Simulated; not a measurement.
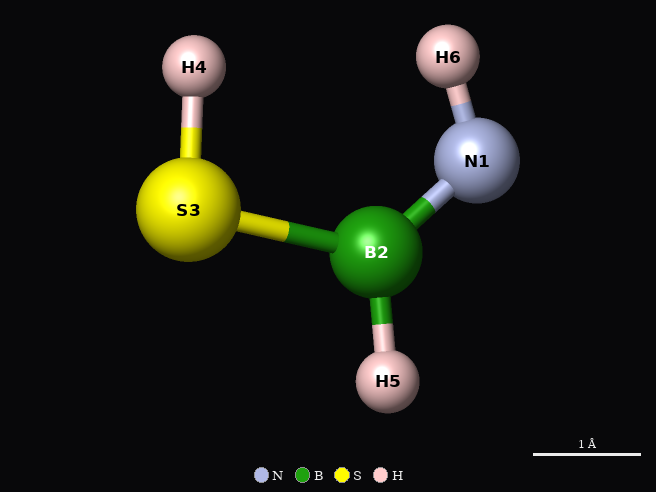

Numbered structure. Charge −1, singlet. The computed structure is the end point of a PBE0-D4/def2-TZVPD optimisation. No frequency run is at hand to confirm it as a minimum.

Which atoms are bonded, and how long are the bonds?

```tsv
bond	length (Å)
N1–B2	1.351
N1–H6	1.018
B2–S3	1.938
B2–H5	1.219
S3–H4	1.344
```

Run time: the PBE0-D4/def2-TZVPD run behind this (6 atoms in its input) needed 25 s on 2 threads of Arm Neoverse N1. The host was shared, so the time is rough. The program was a development build.
